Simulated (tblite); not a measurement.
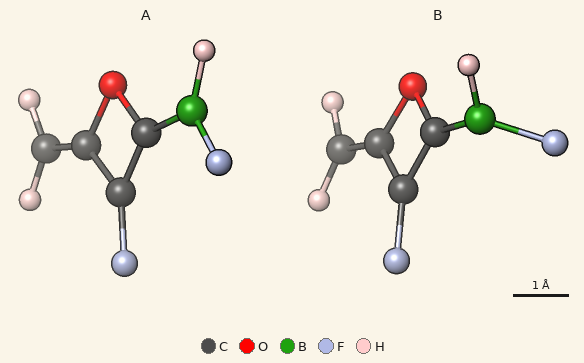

Two geometries of C₄H₃BF₂O, drawn at one scale. One is the start of a relaxation, the other its converged end. The picture is a ball-and-stick view, seen from a free direction.

These are results of GFN2-xTB geometry optimisation, gas phase (tblite), not measurements. 

Which of the two is the end point?

Structure A is the relaxed one. The largest move after the best rigid fit is that of an F atom, 1.07 Å. By element the largest moves are F 1.07 Å, H 0.74 Å, C 0.21 Å, B 0.20 Å, O 0.16 Å. Among the contacts that change: B–F 1.456 → 1.316 Å, B–C 1.575 → 1.533 Å, C–O 1.387 → 1.428 Å, C–F 1.362 → 1.324 Å. Among the angles between lasting bonds that change: O–C–B 132.5° → 126.4°, B–C–C 135.2° → 141.3°, F–B–H 113.7° → 118.5°. The energy falls by 0.870 eV in 52 geometry steps.

Timing: the GFN2-xTB geometry optimisation behind this (11 atoms in its input) took 0.42 s on one thread of Arm Neoverse N1, with a peak memory of 0.18 GiB. The host was shared with other jobs.
